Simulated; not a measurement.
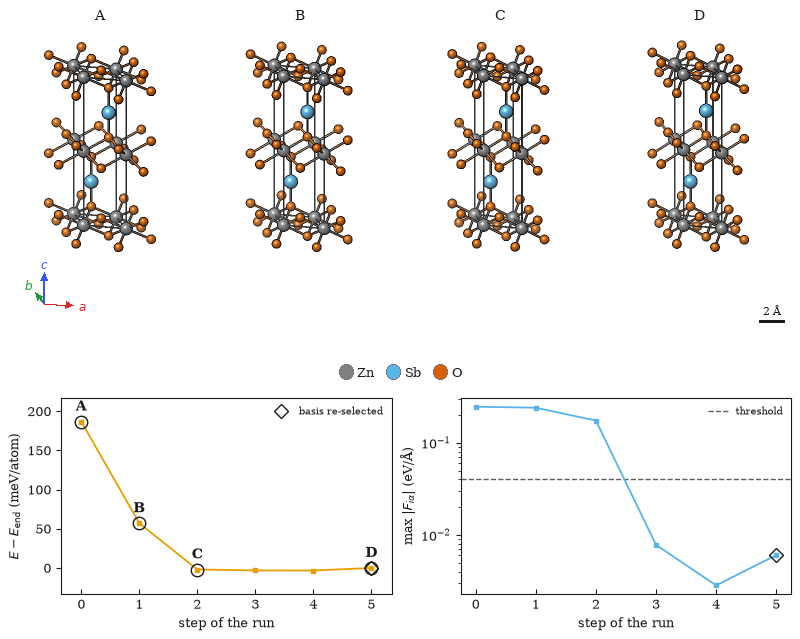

Frames of a relaxation of crystalline ZnSbO2 (a generated structure, set up in P6_3/mmc) (coarse preliminary run), marked on the history of the run. The picture is a ball-and-stick view of the cell of the calculation, seen slightly off an axis.

Method: DFT PBE, scalar-relativistic, plane waves, PAW. Set-up: plane-wave cutoff 420 eV; k-point mesh 6 × 6 × 2; occupations gaussian; smearing width 0.1 eV; no spin polarisation; cell and atoms relaxed; force threshold 0.04 eV/Å; at most 70 steps.

> Describe the path.

The largest moves relative to the cell, 0.047 Å, are those of O atoms. Sb and Zn stay in place. The drawn cell changes as follows: a = b 3.571 → 3.210 Å (−10.1 %), c 12.347 → 12.581 Å (+1.9 %); the volume changes by −17.7 %. Near-neighbour distances that change, for instance: O–Zn 2.295 → 2.142 Å, O–Sb 2.079 → 2.072 Å. Bond angles that change, for instance: Zn–O–Zn 102.2° → 97.1°, O–Zn–O 102.2° → 97.1°, O–Zn–O 77.8° → 82.9°. The space group stays P6_3/mmc (No. 194). After 4 accepted moves (5 points after the start) the energy has fallen by 187 meV per atom. The largest force component goes from 0.25 to 0.0061 eV/Å. Pressure: −10.75 GPa at the start and −0.33 GPa at the end. At 1 point the geometry stayed and the basis and grid were re-selected for the new cell (energy shift of 3.2 meV per atom at most each time). Energy changes below include the shifts from bases selected anew. From step 0 to 1: O atoms move most (0.02 Å), volume −8.9 %, energy −130 meV per atom. From step 1 to 2: volume −9.7 %, energy −59.0 meV per atom. From step 2 to 5: O atoms move most (0.02 Å), energy +1.9 meV per atom.

| step | E − E(0), meV/atom | largest force component, eV/Å | pressure, GPa | volume, Å³/atom | note |
| --- | --- | --- | --- | --- | --- |
| 0 | 0.00 | 0.2459 | -10.75 | 17.047 |  |
| 1 | -129.91 | 0.2396 | -6.83 | 15.533 |  |
| 2 | -188.86 | 0.1740 | 0.45 | 14.024 |  |
| 3 | -190.06 | 0.0078 | -0.17 | 14.041 |  |
| 4 | -190.14 | 0.0028 | -0.02 | 14.036 |  |
| 5 | -186.92 | 0.0061 | -0.33 | 14.036 | same geometry, new basis |

Time and hardware: the PBE cell relaxation behind this (8 atoms in its input) needed 38 s (wall time) on one thread of Intel Xeon at 2.7 GHz, with a peak memory of 0.46 GiB. Command: `dft run input.yaml --threads 1 --pin off --max-ram 2560MiB --backend cpu --events-out ev --progress --plain --runs-dir out`. The host was shared, so the time is rough. The program was a development build.
